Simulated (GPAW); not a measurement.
# 1T-NiCl2 monolayer in an electric field, part 2 of 2

Aim: the dipole that a field along the normal induces in 1T-NiCl2 monolayer.

GPAW 26.7.0; GPAW, PAW setups; layer in a repeated cell with vacuum, relaxation of atoms and in-plane cell (the session's first sound run).

So far. Step 5 (Field on): The dipole is now -0.0237 e Å, against 4.0e-4 in the run without a field.

### Step 8. In a field

Level of this step: GPAW, PAW setups; slab in vacuum (GPAW).

The input, run.py:

```python
import json
import numpy as np
from ase import Atoms
from gpaw import GPAW, PW
from gpaw.external import ConstantElectricField

slab = Atoms(
    ['Cl', 'Ni', 'Cl'],
    positions=[
        [1.74914, 1.00986, 9.00000],
        [0.00000, -0.00000, 10.31107],
        [-0.00000, 2.01974, 11.62214]],
    cell=[[3.49828, -0.0, 0.0], [-1.74914, 3.0296, 0.0], [0.0, 0.0, 20.6221]],
    pbc=[True, True, False],
    magmoms=[0.0, 2.0, 0.0])

slab.calc = GPAW(mode=PW(400), xc='PBE', kpts={'size': (9, 9, 1), 'gamma': True},
                 occupations={'name': 'fermi-dirac', 'width': 0.05}, nbands='160%',
                 convergence={'density': 1e-05}, maxiter=200,
                 poissonsolver={'dipolelayer': 'xy'},
                 external=ConstantElectricField(0.1, [0, 0, 1]),
                 symmetry={'tolerance': 1e-3}, txt='slab.txt')
result = {}
energy = slab.get_potential_energy()
fermi = slab.calc.get_fermi_level()
v = slab.calc.get_electrostatic_potential().mean((0, 1)) - fermi
n = slab.calc.get_pseudo_density().mean((0, 1))
L = slab.cell[2, 2]
z = np.arange(len(v)) * L / len(v)
low, high = slab.positions[:, 2].min(), slab.positions[:, 2].max()
below, above = np.interp([low - 6.8, high + 6.8], z, v)
slopes = [np.interp(x, z, np.gradient(v, z)) for x in (low - 6.8, high + 6.8)]
eps = np.array([[slab.calc.get_eigenvalues(k, s) for k in range(len(slab.calc.get_ibz_k_points()))]
                for s in range(slab.calc.get_number_of_spins())]) - fermi
top, bottom = eps[eps < 0].max(), eps[eps > 0].min()
dipole = slab.get_dipole_moment()[2]
print(f'energy {energy:.4f} eV, Fermi level {fermi:.4f} eV, dipole {dipole:.5f} e A')
print(f'potential 6.8 A off the faces, from the Fermi level: lower {below:.4f} eV, upper {above:.4f} eV')
print(f'slope of the potential there: lower {slopes[0]:.5f}, upper {slopes[1]:.5f} eV/A')
print(f'nearest levels on the mesh: {top:.4f} and {bottom:.4f} eV')
print('magnetic moment', round(slab.get_magnetic_moment(), 3))
result.update(energy=energy, fermi=fermi, dipole=dipole, below=below, above=above, slopes=slopes, edges=[top, bottom],
              z=z.tolist(), v=v.tolist(), n=n.tolist(), positions=slab.positions.tolist(),
              forces=slab.get_forces(apply_constraint=False).tolist(), moments=slab.get_magnetic_moments().tolist())
json.dump(result, open('result.json', 'w'))
```

Launch:

```
> OMP_NUM_THREADS=1 OPENBLAS_NUM_THREADS=1 python run.py
```

The program printed:

```text
energy -12.6458 eV, Fermi level -3.3908 eV, dipole 0.02372 e A
potential 6.8 A off the faces, from the Fermi level: lower 6.2393 eV, upper 5.8343 eV
slope of the potential there: lower -0.00001, upper 0.00001 eV/A
nearest levels on the mesh: -0.5780 and 0.6427 eV
magnetic moment 2.0
```

The job ended after 3.4 min (1 thread of Arm Neoverse V2, shared host; peak memory 0.38 GiB).

Electrostatic potential energy of an electron (without an applied field's), less the Fermi level, planar mean against z:

```
z (Å)  electrostatic potential energy of an electron (without an applied field's), less the Fermi level, planar mean (eV)
    0                                                                                                                6.04
    1                                                                                                                6.24
    2                                                                                                                6.24
    3                                                                                                                6.24
    4                                                                                                                6.24
    5                                                                                                                6.24
    6                                                                                                                6.24
    7                                                                                                                6.19
    8                                                                                                                4.73
    9                                                                                                               -14.3
   10                                                                                                               -5.94
   11                                                                                                               -3.92
   12                                                                                                               -5.17
   13                                                                                                                5.44
   14                                                                                                                5.82
   15                                                                                                                5.83
   16                                                                                                                5.83
   17                                                                                                                5.83
   18                                                                                                                5.83
   19                                                                                                                5.83
   20                                                                                                                5.83
```

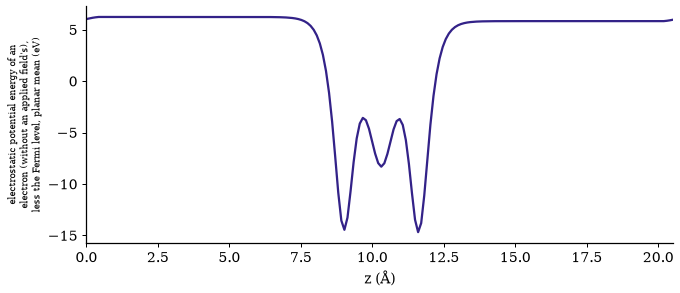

Electrostatic potential energy of an electron (without an applied field's), less the Fermi level, planar mean, plotted against z.

The dipole is now 0.0237 e Å, against 4.0e-4 in the run without a field.

### Step 9. Field on

run.py: that of step 8 with these lines changed.

```diff
@@ -20,3 +20,3 @@
                  poissonsolver={'dipolelayer': 'xy'},
-                 external=ConstantElectricField(0.1, [0, 0, 1]),
+                 external=ConstantElectricField(0.2, [0, 0, 1]),
                  symmetry={'tolerance': 1e-3}, txt='slab.txt')
```

The program printed:

```text
energy -12.6494 eV, Fermi level -3.3916 eV, dipole 0.04745 e A
potential 6.8 A off the faces, from the Fermi level: lower 6.4429 eV, upper 5.6328 eV
slope of the potential there: lower -0.00001, upper 0.00001 eV/A
nearest levels on the mesh: -0.5778 and 0.6426 eV
magnetic moment 2.0
```

Run time: 3.6 min. Hardware: 1 thread; peak memory 0.38 GiB.

The dipole is now 0.0474 e Å, against 4.0e-4 in the run without a field.

### Step 10. Field on

run.py: that of step 9 with these lines changed.

```diff
@@ -20,3 +20,3 @@
                  poissonsolver={'dipolelayer': 'xy'},
-                 external=ConstantElectricField(0.2, [0, 0, 1]),
+                 external=ConstantElectricField(0.3, [0, 0, 1]),
                  symmetry={'tolerance': 1e-3}, txt='slab.txt')
```

The program printed:

```text
energy -12.6553 eV, Fermi level -3.3928 eV, dipole 0.07119 e A
potential 6.8 A off the faces, from the Fermi level: lower 6.6474 eV, upper 5.4320 eV
slope of the potential there: lower -0.00001, upper 0.00001 eV/A
nearest levels on the mesh: -0.5776 and 0.6424 eV
magnetic moment 2.0
```

Wall time 3.9 min (1 thread); peak memory 0.38 GiB.

The dipole is now 0.0712 e Å, against 4.0e-4 in the run without a field.

### Step 11. The series

The members are put on one axis.

This step: induced dipole against applied field (GPAW 26.7.0).

Table of dipole along the normal by field:

```
field (V/Å)  dipole along the normal (e·Å)
     -0.200                        -0.0474
     -0.100                        -0.0237
     -0.050                        -0.0119
      0.000                         4.0e-4
      0.050                         0.0119
      0.100                         0.0237
      0.200                         0.0474
      0.300                         0.0712
```

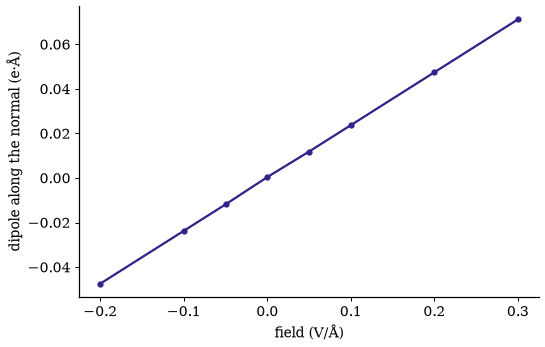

Dipole along the normal, plotted against field.

### Step 12. What came out

```yaml
work_function_upper_and_lower_face_fermi_level_placed_in_the_gap_by_the_smearing: 6.033 and 6.040 eV
ionisation_energy_from_the_upper_face_highest_filled_level_on_the_mesh: 6.61 eV
electron_affinity_from_the_upper_face_lowest_empty_kohn_sham_level_on_the_mesh: 5.39 eV
dipole_along_the_normal: 4.0e-4 e Å
induced_dipole_per_field: 0.237 e Å per V/Å
out_of_plane_polarisability_per_area_alpha_eps_0_a: 4.05 Å
```

What this shows: The field induces 0.237 e Å per V/Å, a polarisable thickness α/(ε0 A) of 4.05 Å beside 2.62 Å between the outermost nuclei. A perfect conductor would give the distance between its two image planes; a dielectric of thickness t gives t(1 - 1/ε). The levels nearest the Fermi level on the mesh lie 1.23 eV apart, so the slab is gapped there: the smearing puts the Fermi level inside the gap, and from either face the ionisation energy is the work function plus 0.58 eV. Both are Kohn-Sham levels on the mesh, and semilocal gaps are too small, so the affinity tends to come out too large and the ionisation energy too small. The induced dipole is linear in the field over this range. The small printed dipole stands for a step of -6.9 meV from the lower to the upper face, and the probes find -6.5 meV; values this small are near the numerical noise of both. One magnetic start was tried; another order may lie lower. The layer's cell and atoms come from the relaxation; spin-orbit coupling and temperature are left out.

[Logs are printed without paths, hosts, clocks, repeated set-up lines and the standing remarks that a program may print on its own settings, such as how far it seeks lower states.]

[Hosts, paths, dates, database ids (printed as entryN), source tags and the programs' standing remarks are cut or masked in the printed files.]
